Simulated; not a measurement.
# Ag on the B site in BN: how the atoms around it move

Ag on the B site in BN, a crystal with space group F4̄3m: charge state +1, in a supercell of 128 atoms whose total spin moment was set to 1 μB. The atoms were relaxed with r²SCAN.

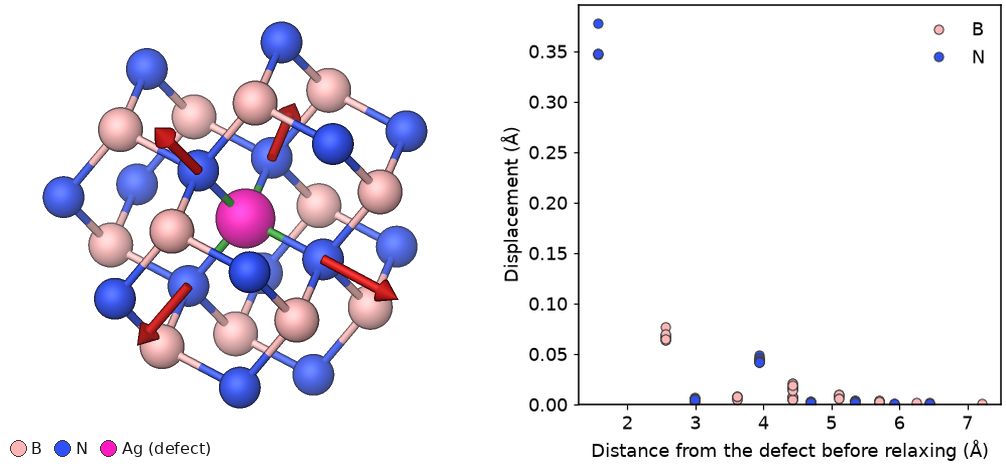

Left: the surroundings of the defect before relaxing, with arrows 4 times as long as the displacements. Right: how far each other atom moves.

The nearest neighbours of the Ag atom are four N. Their distance from it grows from 1.56 to 1.92 Å on average. The largest displacement of another atom is 0.38 Å; beyond 5.1 Å, half the shortest distance between a defect and its periodic image, no atom moves by more than 0.01 Å.

Cost of the run (relaxation of atoms, r2SCAN, spin-polarised, AgB63N64, 128 atoms, charge +1, k-mesh 1×1×1, cutoff 500 eV): 5.9 min of wall time on 4 threads of Arm Neoverse V2, shared host.
